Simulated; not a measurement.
Consider CHClLiSi (charge +1).

```xyz
5

C    -0.9000   -0.4898    0.3149
Cl   -1.1550   -1.2116   -1.3194
Li   -0.5497    0.9980   -1.2921
Si    0.5671   -0.7488    1.2449
H    -1.8420   -0.1350    0.7345
```

Geometry: B3LYP-D3(BJ)/6-311G**.

Level of theory: isolated molecule in a Gaussian basis; Kohn-Sham density functional theory, functional PBE0.

What will maps of the electron density and electron localisation function show?

Answer. C–Si (1.76 Å): the density is about 1.1 e/Å³ at the midpoint; the ELF peaks at about 0.95 between the atoms, as expected for localised, covalent bonding.
C–Cl (1.80 Å): the density is about 1.2 e/Å³ at the midpoint; the ELF peaks at about 0.85 between the atoms: a covalent bond.

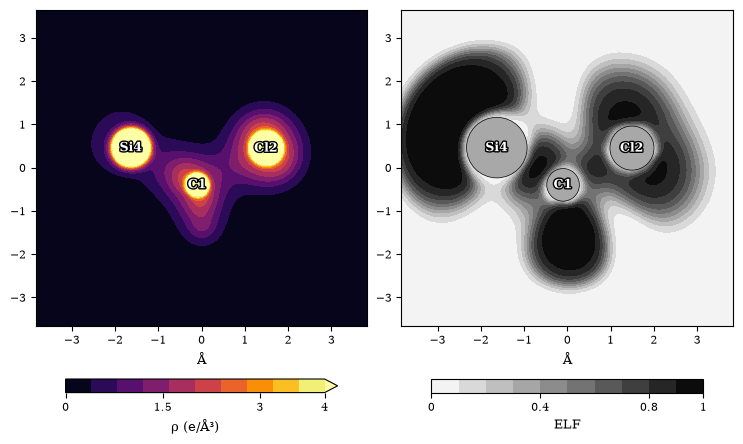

Computed electron density and electron localisation function on the plane of atoms Cl2, C1 and Si4, in this order. Grey discs cover the atomic cores in the ELF map. 

The run behind this (5 atoms in its input) needed 2.2 s (wall time) on 2 threads of Arm Neoverse V2. Command: `dft run input.yaml --threads 2 --pin off --max-ram 4350MiB --events-out events.jsonl --progress --plain --runs-dir runs`. The host was shared with other jobs. The program was a development build.
